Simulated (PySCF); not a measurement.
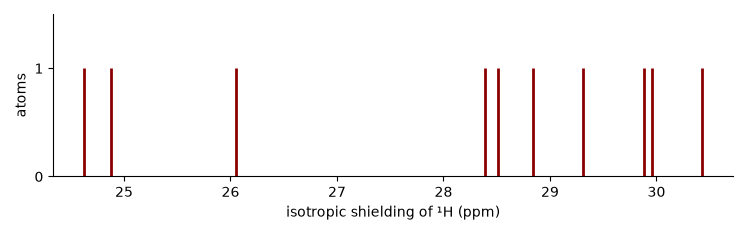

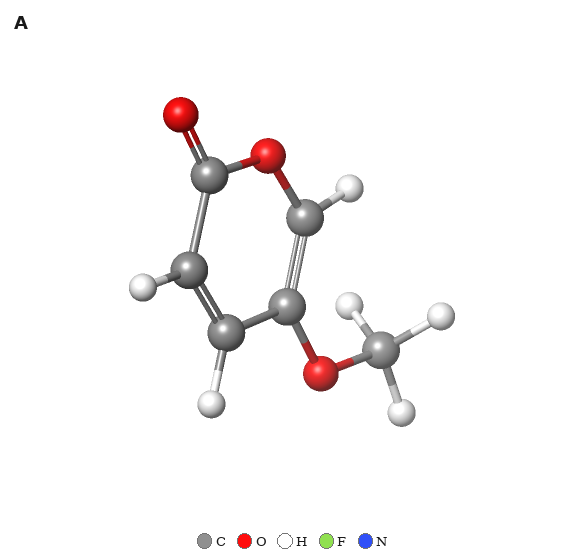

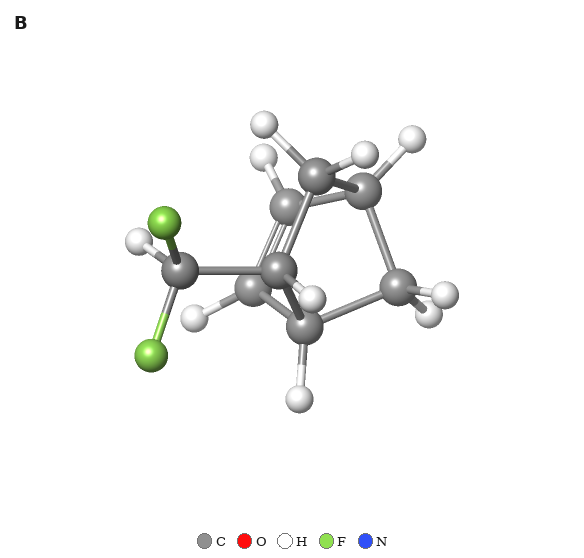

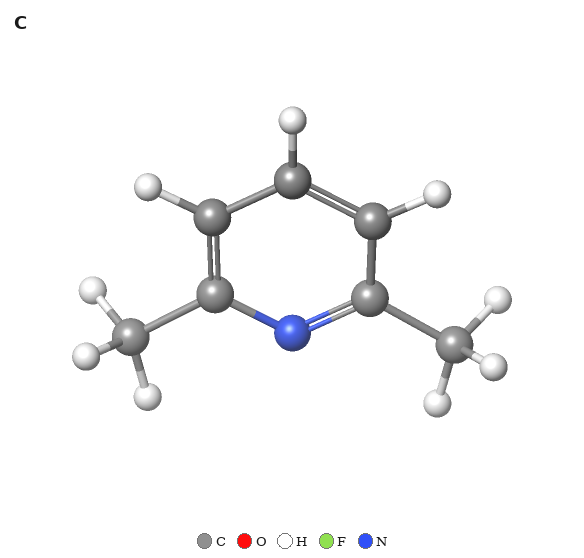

The sticks are computed shieldings of one of the molecules, for one fixed geometry (PBE0-D3(BJ)/def2-SVP) with near-equal lines merged to their mean. Low shielding means a high chemical shift. Method: GIAO PBE0/pcSseg-1 NMR shielding, non-relativistic, IEF-PCM tetrahydrofuran (PySCF 2.14.0).

### Match the spectrum to a structure.

B, `FC(F)[C@@H]1C[C@@H]2C=C[C@H]1C2`. Its 10 H atoms give lines at 24.62, 24.87, 26.05, 28.39, 28.51, 28.84, 29.31, 29.89, 29.96, 30.43 ppm.

Cost: 3 timed runs behind this (PBE0/pcSseg-1 NMR shielding; inputs of 15 to 20 atoms) needed 49 to 88 s of wall time each, on one thread of AMD EPYC or Intel Xeon at 2.5 GHz. The hosts were shared, so the times are rough.
